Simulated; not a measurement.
# Bands of InP along high-symmetry lines

A single layer of InP with a hexagonal cell, 0.5 Å from its lowest to its highest nuclei; a = 4.172 Å in the plane. These bands were taken from a PBEsol calculation by the program (a plane-wave cutoff of 420 eV and 6 × 6 × 1 k-points). Dots are the computed points. Zero is the top of the valence band.

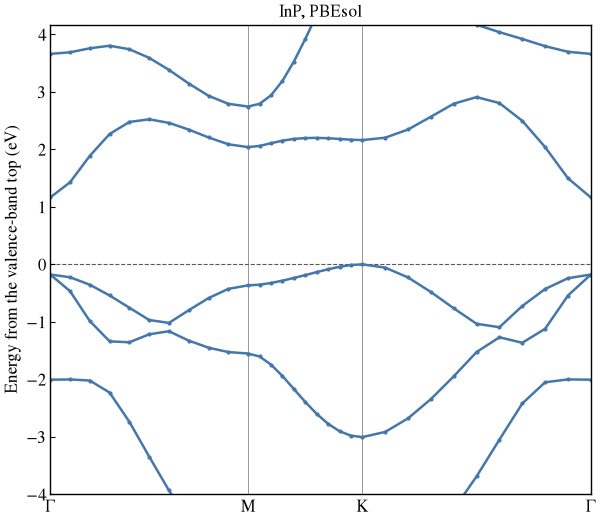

On the lines shown, the highest filled state is at K, the lowest empty one at Γ. That makes an indirect gap of 1.16 eV. Vertical transitions start at 1.34 eV, at Γ. Gaps from PBEsol tend to fall short of measured ones, often by a third or more. Spin–orbit coupling is left out.

| point | highest filled (eV) | lowest empty (eV) | difference (eV) |
| --- | --- | --- | --- |
| Γ | −0.18 | 1.16 | 1.34 |
| M | −0.37 | 2.04 | 2.40 |
| K | 0.00 | 2.16 | 2.16 |

Measured cost: 1.9 s on 8 threads of Arm Neoverse V1, shared host (SCF and bands, PBEsol, InP, 2 atoms, k-mesh 6×6×1, cutoff 420 eV).
